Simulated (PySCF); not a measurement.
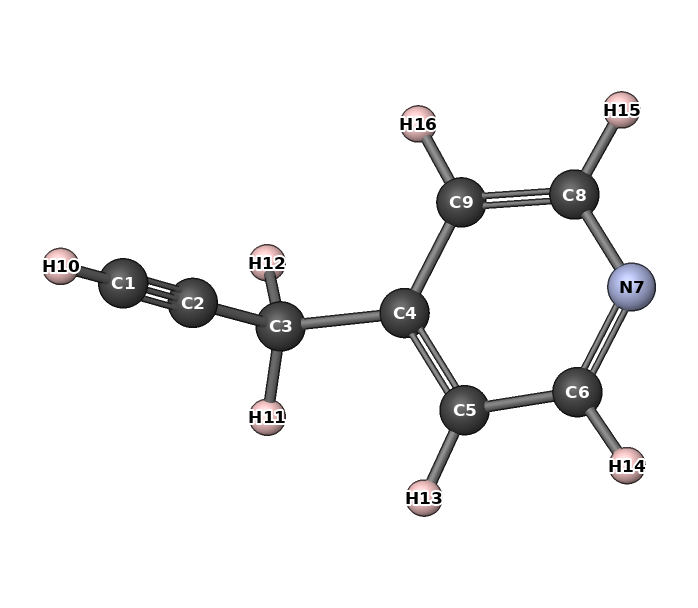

The questions are on isotropic NMR shieldings of the H atoms. Geometry: an end point of a reaction path computed with GFN2-xTB. Level of theory: GIAO PBE0/pcSseg-1 NMR shielding, non-relativistic, gas phase (PySCF 2.14.0).

Give the isotropic NMR shieldings of the H atoms atom by atom.

```json
{"atom": "H10", "σ (ppm)": "30.04"}
{"atom": "H11", "σ (ppm)": "28.23"}
{"atom": "H12", "σ (ppm)": "28.19"}
{"atom": "H13", "σ (ppm)": "24.41"}
{"atom": "H14", "σ (ppm)": "22.75"}
{"atom": "H15", "σ (ppm)": "22.74"}
{"atom": "H16", "σ (ppm)": "24.38"}
```

The PBE0/pcSseg-1 NMR shielding run behind this (16 atoms in its input) took 33 s on one thread of Arm Neoverse V1, with a peak memory of 0.83 GiB. The host was shared with other jobs, which can slow a run.
